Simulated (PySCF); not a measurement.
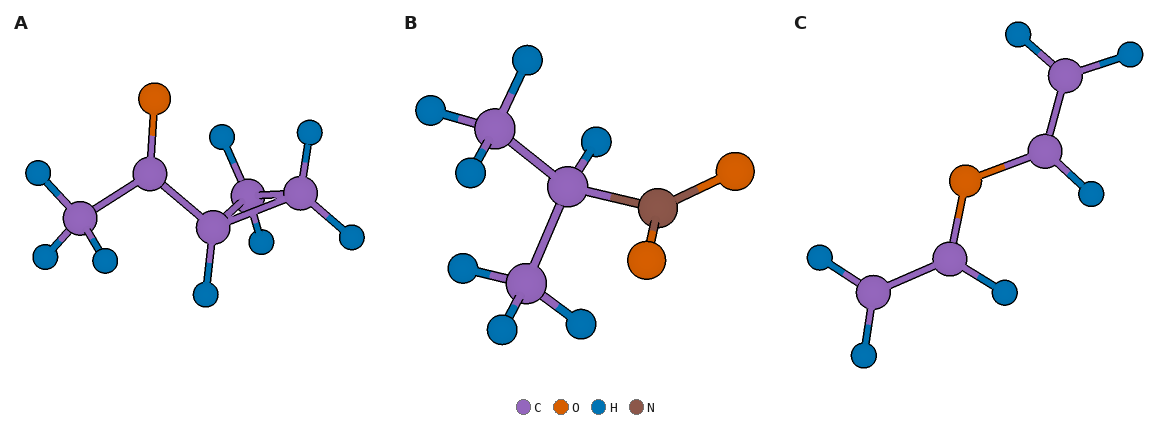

(Drawn from a calculation with PySCF.)

Match each picture to its SMILES.
(1) CC(C)[N+](=O)[O-]
(2) C=COC=C
(3) CC(=O)C1CC1

A is (3), B is (1), C is (2).

Run times: 3 timed runs behind this (inputs of 11 to 14 atoms) took 21 s to 3.5 min of wall time each, on one thread of various Arm Neoverse and Intel Xeon processors. The hosts were shared, so the times are rough.
